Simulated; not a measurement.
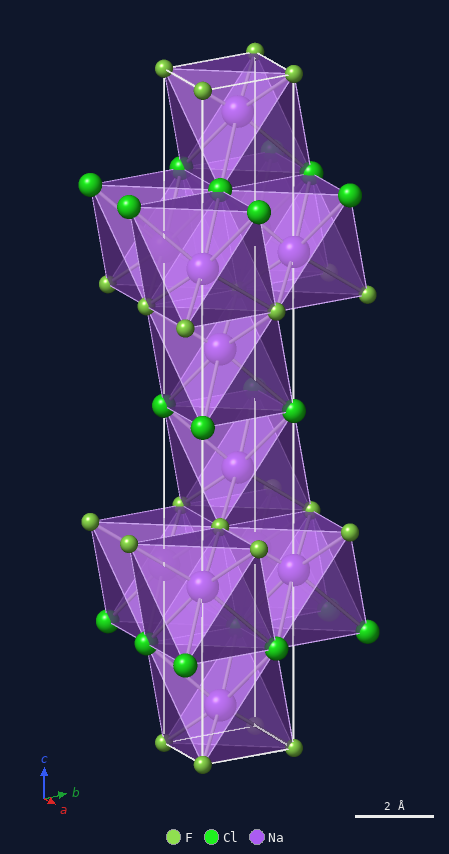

We look at a polyhedral model of the crystal slightly off an axis. The box is the conventional unit cell; atoms on or close to its faces, edges and corners are drawn wherever they repeat. Some atoms of the next cells are drawn as well.

Na2ClF, space group R-3m (No. 166), a = 3.460 Å, b = 3.460 Å, c = 17.762 Å, α = 90.00°, β = 90.00°, γ = 120.00°. It goes back to a structure type filled with these elements by a generator (whether the compound takes this form wasn't checked). The cell was then strained or its atoms displaced on purpose. A calculation with the program used it as input.

This one geometry was computed with an electronic-structure code (DFT, plane waves, PAW) at three levels of theory: r2SCAN, HSE06 and PBE. It was relaxed with r2SCAN and then strained.

### Which level gives the highest pressure at this volume, and what does that say about its equilibrium volume?

Highest: PBE (6.4 GPa), which points to the largest equilibrium volume. Lowest, with the smallest volume: r2SCAN (4.1 GPa). Levels within 0.5 GPa of each other can't be told apart.

### How does the band gap change with the level of theory?

PBE: a gap of 4.28 eV, direct; r2SCAN: a gap of 4.94 eV, direct; HSE06: a gap of 5.73 eV, direct.

### Collect the results in a table.

| level | cutoff (eV) | k-mesh of the run's cell | gap (eV) | pressure (GPa) |
| --- | --- | --- | --- | --- |
| r2SCAN | 500 | 8×8×8 | 4.94 | 4.1 |
| HSE06 | 420 | 6×6×6 | 5.73 | 5.1 |
| PBE | 420 | 8×8×8 | 4.28 | 6.4 |

Gaps are taken on the k-mesh, the band path or extra points of each run.

Wall times with 4 atoms in the input: PBE single point, 2.4 s; r2SCAN single point, 7.6 s; HSE06 single point, 1.9 min. They ran on 4 threads of Arm Neoverse N1. Launch command: `dft run input.yaml --threads 4 --pin off --max-ram 3686MiB --backend cpu --events-out ev --progress --plain --runs-dir out`. The times give a sense of scale, and aren't a controlled comparison. The hosts were shared with other jobs. The program was a development build.
